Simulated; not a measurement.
# States layer by layer in three layers of 2H-MoSe₂

The density of states of three layers of 2H-MoSe₂, projected onto the atoms of each layer (PBE-D3(BJ), 18 × 18 k-points in the plane). Symbols along the top name the layers, the dashed line is the valence edge. The brightest or darkest 1 % of values share one colour.

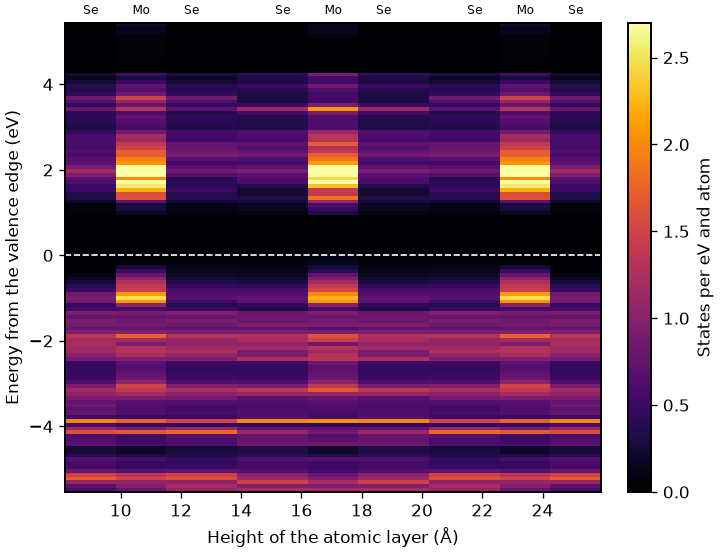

On this mesh of k-points the gap is 0.95 eV, and no layer has states in it. In the top 1 eV of the valence band the Mo layers at 10.7, 17.0 and 23.4 Å have the most states per atom (0.95 per eV), in the lowest 1 eV of the conduction band the Mo layers at 10.7, 17.0 and 23.4 Å (1.62).

Values given without a source come from calculations.

The run (SCF, bands and DOS, PBE-D3(BJ), MoSe2, 9 atoms, k-mesh 18×18×1, cutoff 420 eV) took 72 s on 4 threads of Arm Neoverse V1, shared host.
